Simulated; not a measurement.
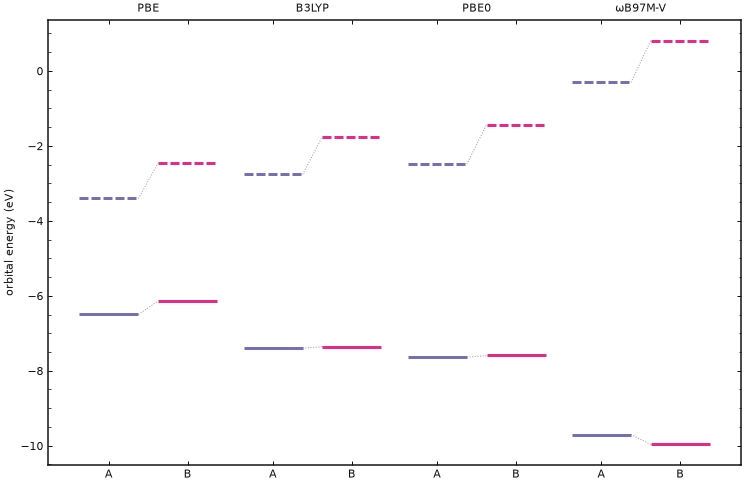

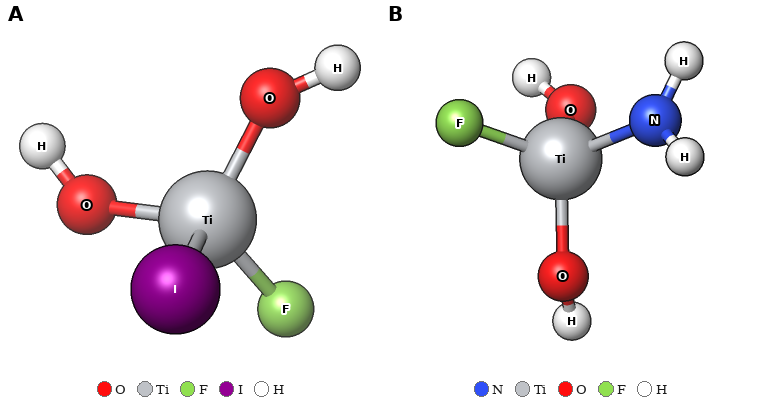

One change: A, TiH₂O₂IF (SMILES [OH][Ti]([OH])([F])[I]), becomes B, TiNH₄O₂F (SMILES [NH2][Ti]([OH])([OH])[F]). I on Ti is replaced by NH₂. HOMO (solid) and LUMO (dashed) computed in def2-TZVPP at PBE0-D4/def2-TZVP geometries, both minima by their frequencies, gas phase. Empty levels above zero depend strongly on the basis.

What does the change do to HOMO and LUMO?

Answer. PBE: the HOMO rises by 0.36 eV, the LUMO rises by 0.94 eV, and the separation goes from 3.09 to 3.68 eV. B3LYP: the HOMO rises by 0.04 eV, the LUMO rises by 1.01 eV, and the separation goes from 4.64 to 5.60 eV. PBE0: the HOMO rises by 0.05 eV, the LUMO rises by 1.06 eV, and the separation goes from 5.15 to 6.16 eV. ωB97M-V: the HOMO falls by 0.26 eV, the LUMO rises by 1.12 eV, and the separation goes from 9.39 to 10.77 eV.

Do the functionals agree on the effect?

Answer. Not on every direction; the HOMO shift lies between −0.26 and 0.36 eV and the LUMO shift between 0.94 and 1.12 eV, while the separations themselves differ by up to 7.1 eV between functionals.

Known limits of this run: core potentials past krypton; spin-orbit coupling is left out, and with I it can shift these values.
